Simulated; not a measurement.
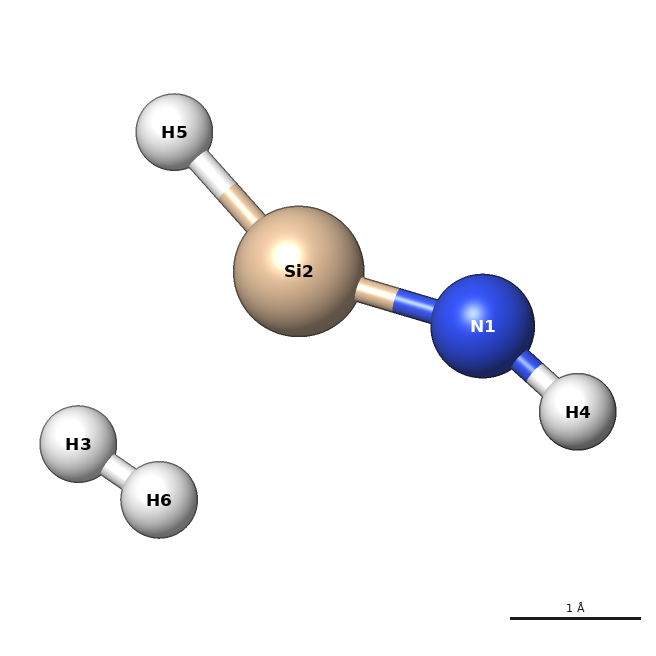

The species has charge +1 and is a spin singlet. Computed geometry: PBE0-D4/def2-TZVP optimisation. No frequency run is at hand to confirm it as a minimum.

Give the bond lengths.

| bond | length (Å) |
| --- | --- |
| N1–Si2 | 1.517 |
| N1–H4 | 1.006 |
| Si2–H5 | 1.465 |
| H3–H6 | 0.771 |

The PBE0-D4/def2-TZVP run behind this (6 atoms in its input) took 7 s of wall time on 2 threads of AMD EPYC 7R13. The host was shared, and the program was a development build.
